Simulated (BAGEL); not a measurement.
**SiNH4O2 (SMILES N[Si](O)O): UHF/6-31G(d) (density fitting with qzvpp-jkfit, spherical functions)**

What is the electronic atomisation energy of SiNH4O2 at UHF/6-31G* (density fitting with qzvpp-jkfit, spherical functions)? 

Program for the calculation: BAGEL 1.2.2.

14 further runs of the same task are left out: 14 set aside as unsound or not needed.

**1. The system as given**

SiNH4O2 has 8 atoms, charge 0, and is taken as a doublet. SMILES: `N[Si](O)O`. The shape is that of a PBE0-D4/def2-TZVP optimisation. This is one conformer, not always the lowest.

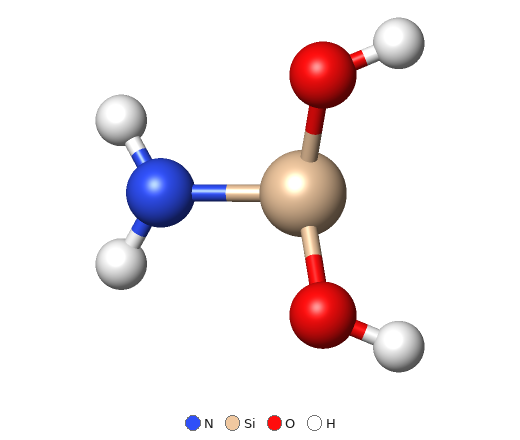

The structure, seen from a chosen angle (nitrogen blue, silicon light orange, oxygen red, hydrogen white).

**2. A single-point energy at UHF/6-31G(d) (density fitting with qzvpp-jkfit, spherical functions)**

File input.json:

```json
{ "bagel": [

{
  "title": "molecule",
  "basis": "6-31gs.json",
  "df_basis": "qzvpp-jkfit",
  "angstrom": true,
  "geometry": [
    { "atom": "N", "xyz": [      -0.498000,       1.267000,       0.129300 ] },
    { "atom": "Si", "xyz": [       0.096000,      -0.243600,      -0.376000 ] },
    { "atom": "O", "xyz": [       1.641600,      -0.288300,       0.202600 ] },
    { "atom": "O", "xyz": [      -0.956500,      -1.334700,       0.277900 ] },
    { "atom": "H", "xyz": [       0.071200,       2.094000,       0.065100 ] },
    { "atom": "H", "xyz": [      -1.483600,       1.467400,       0.110500 ] },
    { "atom": "H", "xyz": [       2.250900,      -0.848000,      -0.280900 ] },
    { "atom": "H", "xyz": [      -1.029400,      -2.171000,      -0.184200 ] }
  ]
},

{
  "title": "uhf",
  "nopen": 1
},

{
  "title": "print",
  "file": "orbitals.molden",
  "orbitals": true
}

]}
```

The basis set 6-31G* is read from a file made from the Basis Set Exchange's data (not shown).

Started as:

```bash
BAGEL_NUM_THREADS=1 BAGEL input.json > input.out
```

What it wrote:

```text
* using 1 threads per process

  ===============================================================
  ===============================================================

  *** Geometry ***

  { "atom" : "N", "xyz" : [     -0.941084,      2.394283,      0.244342 ] },
  { "atom" : "Si", "xyz" : [      0.181414,     -0.460337,     -0.710537 ] },
  { "atom" : "O", "xyz" : [      3.102174,     -0.544808,      0.382859 ] },
  { "atom" : "O", "xyz" : [     -1.807523,     -2.522217,      0.525155 ] },
  { "atom" : "H", "xyz" : [      0.134549,      3.957087,      0.123021 ] },
  { "atom" : "H", "xyz" : [     -2.803598,      2.772984,      0.208815 ] },
  { "atom" : "H", "xyz" : [      4.253585,     -1.602488,     -0.530824 ] },
  { "atom" : "H", "xyz" : [     -1.945284,     -4.102595,     -0.348088 ] },

  Number of auxiliary basis functions:      431

  Since a DF basis is specified, we compute 2- and 3-index integrals:
    o Being stored without compression. Storage requirement is 0.016 GB

  Number of basis functions:       68
  Number of electrons      :       41

    * METHOD: MOLECULE                             0.17

  *** Open-shell HF ***

  === Nuclear Repulsion ===
   176.8424052368

      * DIIS with orbital gradients will be used.

  === UHF iteration (6-31gs.json) ===
      0       -495.09818822          0.06339529           0.09
      1       -495.34151871          0.03995750           0.09
      2       -495.42863228          0.02493984           0.09
      3       -495.48069376          0.00118528           0.09
      4       -495.48128052          0.00053147           0.09
      5       -495.48136740          0.00014803           0.09
      6       -495.48138905          0.00005353           0.09
      7       -495.48139411          0.00001638           0.09
      8       -495.48139481          0.00000589           0.09
      9       -495.48139493          0.00000257           0.09
     10       -495.48139495          0.00000127           0.09
     11       -495.48139496          0.00000051           0.09
     12       -495.48139496          0.00000022           0.09
     13       -495.48139496          0.00000010           0.09
     14       -495.48139496          0.00000005           0.09
     15       -495.48139496          0.00000002           0.09
     16       -495.48139496          0.00000001           0.09
     17       -495.48139496          0.00000000           0.09
    * SCF iteration converged.

    * S^2 (UHF) is 0.7544

    * Permanent dipole moment:
           (   -0.073969,     0.258120,     1.072915) a.u.

    * METHOD: UHF                                  1.75

    * METHOD: PRINT                                0.01

  ===============================================================
```

Run time: 2.1 s. Hardware: 1 thread of Arm Neoverse V2, shared host.

**3. The H atom at the same level**

File calc.json:

```json
{ "bagel": [

{
  "title": "molecule",
  "basis": "6-31gs.json",
  "df_basis": "qzvpp-jkfit",
  "angstrom": true,
  "geometry": [
    { "atom": "H", "xyz": [    0.000000,    0.000000,    0.000000 ] }
  ]
},
{
  "title": "uhf",
  "nopen": 1
},
{
  "title": "print",
  "file": "orbitals.molden",
  "orbitals": true
}

]}
```

The basis set 6-31G* is read from a file made from the Basis Set Exchange's data (not shown).

Run the same way, it converges to -0.49823 Eh (log not shown).

**4. The N atom**

File hf.json:

```json
{ "bagel" : [

{
  "title" : "molecule",
  "basis" : "6-31gs.json",
  "df_basis" : "qzvpp-jkfit",
  "angstrom" : true,
  "geometry" : [
    { "atom" : "N", "xyz" : [    0.000000,    0.000000,    0.000000 ] }
  ]
},
{
  "title" : "uhf",
  "charge" : 0,
  "nopen" : 3
},
{
  "title" : "print",
  "file" : "orbitals.molden",
  "orbitals" : true
}

]}
```

The basis set 6-31G* is read from a file made from the Basis Set Exchange's data (not shown).

Run the same way, it converges to -54.38500 Eh (log not shown).

**5. The O atom at the same level**

File job.json:

```json
{ "bagel" : [

{
  "title" : "molecule",
  "basis" : "6-31gs.json",
  "df_basis" : "qzvpp-jkfit",
  "angstrom" : true,
  "geometry" : [
    { "atom" : "O", "xyz" : [       0.000000,       0.000000,       0.000000 ] }
  ]
},

{
  "title" : "uhf",
  "nopen" : 2
},

{
  "title" : "print",
  "file" : "orbitals.molden",
  "orbitals" : true
}

]}
```

The basis set 6-31G* is read from a file made from the Basis Set Exchange's data (not shown).

Run the same way, it converges to -74.78316 Eh (log not shown).

**6. The Si atom at the same level**

File hf.json:

```json
{ "bagel": [

{
  "title": "molecule",
  "basis": "6-31gs.json",
  "df_basis": "qzvpp-jkfit",
  "angstrom": true,
  "geometry": [
    { "atom": "Si", "xyz": [    0.000000,    0.000000,    0.000000 ] }
  ]
},
{
  "title": "uhf",
  "nopen": 2
},
{
  "title": "print",
  "file": "orbitals.molden",
  "orbitals": true
}

]}
```

The basis set 6-31G* is read from a file made from the Basis Set Exchange's data (not shown).

Run the same way, it converges to -288.83102 Eh (log not shown).

**7. Results**

Level: UHF/6-31G* (density fitting with qzvpp-jkfit, spherical functions).

| quantity | value |
| --- | --- |
| molecule: total energy | -495.48139 Eh |
| molecule: dipole moment | 2.81 D |
| molecule: ⟨S²⟩ | 0.754 |
| H atom: total energy | -0.49823 Eh |
| H atom: dipole moment | 0.00 D |
| H atom: ⟨S²⟩ | 0.750 |
| N atom: total energy | -54.38500 Eh |
| N atom: dipole moment | 0.00 D |
| N atom: ⟨S²⟩ | 3.755 |
| O atom: total energy | -74.78316 Eh |
| O atom: dipole moment | 0.00 D |
| O atom: ⟨S²⟩ | 2.006 |
| Si atom: total energy | -288.83102 Eh |
| Si atom: dipole moment | 0.00 D |
| Si atom: ⟨S²⟩ | 2.006 |
| electronic atomisation energy | 19.215 eV |

In words: Taking the molecule apart into free atoms costs 19.21 eV (443 kcal/mol), before zero-point energy and without spin-orbit coupling. Hartree–Fock lacks the correlation of the bonding pairs, which as a rule makes this value much too low; in minimal bases other errors can mask that.
